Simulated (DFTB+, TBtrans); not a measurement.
# C₄ chain between two Ag chains: one junction, five ways to compute it

The conductance of a C₄ chain between two Ag chains at zero bias, for electrons of each energy, on one geometry, by PBE and DZP basis (SIESTA); PBE and SZ basis (SIESTA); DFTB with the mio parameters (DFTB+); GFN1-xTB (DFTB+); GFN2-xTB (DFTB+). SZ, SZP and DZP are atomic-orbital bases of growing size. Both spins are treated alike.

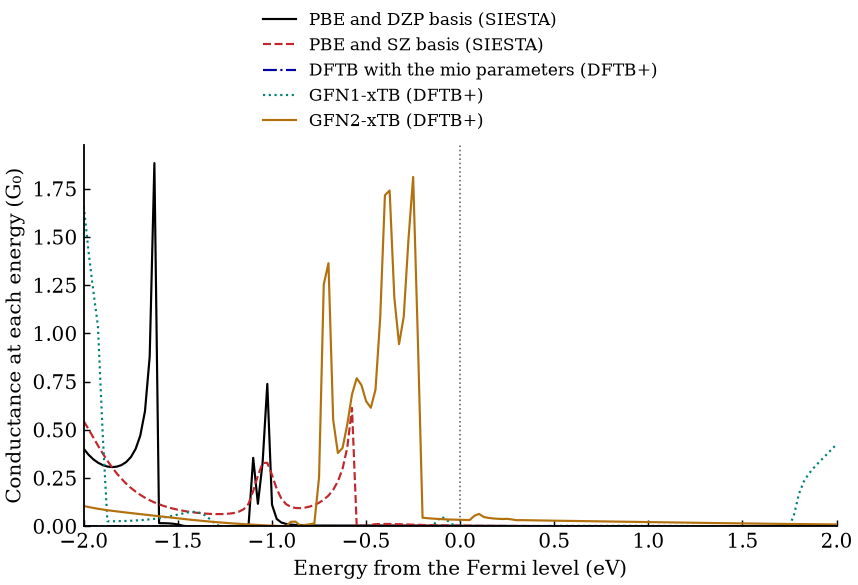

| run | conductance at the Fermi level (G₀ = 2e²/h) |
| --- | --- |
| PBE and DZP basis (SIESTA) | 0.00230 |
| PBE and SZ basis (SIESTA) | 0.00347 |
| DFTB with the mio parameters (DFTB+) | 0.000272 |
| GFN1-xTB (DFTB+) | 0.000322 |
| GFN2-xTB (DFTB+) | 0.0341 |

At the Fermi level the largest conductance, 0.0341 G₀ (GFN2-xTB (DFTB+)), is 130 times the smallest, 0.000272 G₀ (DFTB with the mio parameters (DFTB+)). The largest difference from the first one anywhere in the window is 1.9 G₀. Peaks and dips narrower than the step between energies can be missed or misdrawn.

Wall times in the study that this comes from, which may hold more runs than are used here (Ag5C2, 14 atoms, k-mesh 1×1×2, transverse mesh 1×1), on shared hosts:

| program | run | level | basis | hardware | wall time |
| --- | --- | --- | --- | --- | --- |
| TBtrans | transmission | PBE | DZP | 2 MPI ranks of Intel Xeon Platinum 8559C (Emerald Rapids) | 2.9 s |
| TBtrans | transmission | PBE | SZ | 2 MPI ranks of Intel Xeon Platinum 8559C (Emerald Rapids) | 1.4 s |
| DFTB+ | – | – | – | 2 threads of Intel Xeon Platinum 8559C (Emerald Rapids) | 10 s |
| DFTB+ | whole script | GFN1-xTB | – | 2 threads of Intel Xeon Platinum 8559C (Emerald Rapids) | 0.54 s |
| DFTB+ | whole script | GFN2-xTB | – | 2 threads of Intel Xeon Platinum 8559C (Emerald Rapids) | 0.72 s |

Each time is that of one step. Some steps read the files of earlier runs, which need not all be listed here.
